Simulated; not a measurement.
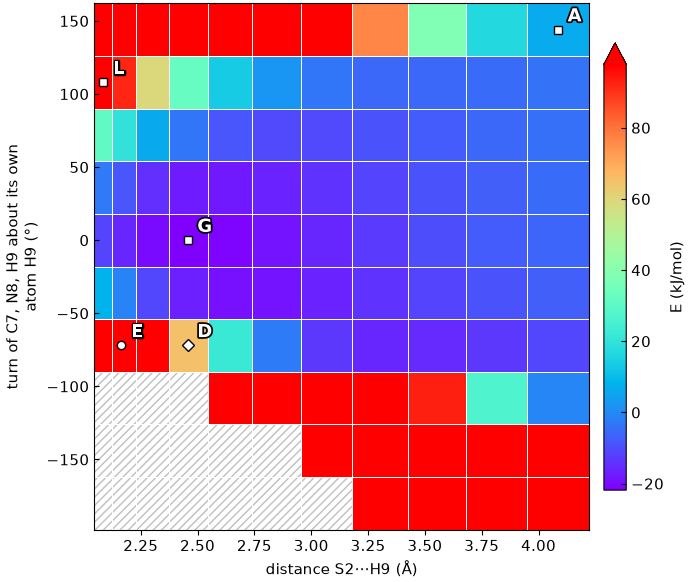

The pair CH₄S···CHN. The turn is about an axis along (0.85, 0.52, 0.12) in the frame of the relaxed pair, normal to the line between the partners. Coordinates scanned: (1) distance S2···H9; (2) turn of C7, N8, H9 about its own atom H9. The scan uses an 11 × 10 grid. At 17 points there is no value (left out of the scan, as a rule where atoms come close). Points are written as (first, second). All energies are given in kJ/mol relative to the two partners far apart, frozen as in the relaxed pair, each in its own basis (no counterpoise correction). Energies and slopes of some neighbouring points disagree (a jump in structure or state, or too coarse a mesh). The calculation used RKS PBE0-D4/def2-SVPD.

Drawn: one coloured cell a grid point, one colour for all values above the top of the scale, hatched blanks where no value was computed, lettered points.

Q: Rank the lettered points by energy, lowest first.

A: G (−22 kJ/mol), A (6 kJ/mol), D (65 kJ/mol), L (118 kJ/mol), E (221 kJ/mol).

Time and hardware: the run behind this (9 atoms in its input) took 7.6 min on one thread of Arm Neoverse V2. The command was `dft run input.yaml --threads 1 --pin off --max-ram 2560MiB --backend cpu --events-out ev --progress --plain --runs-dir out`. The host was shared with other jobs. The program was a development build.
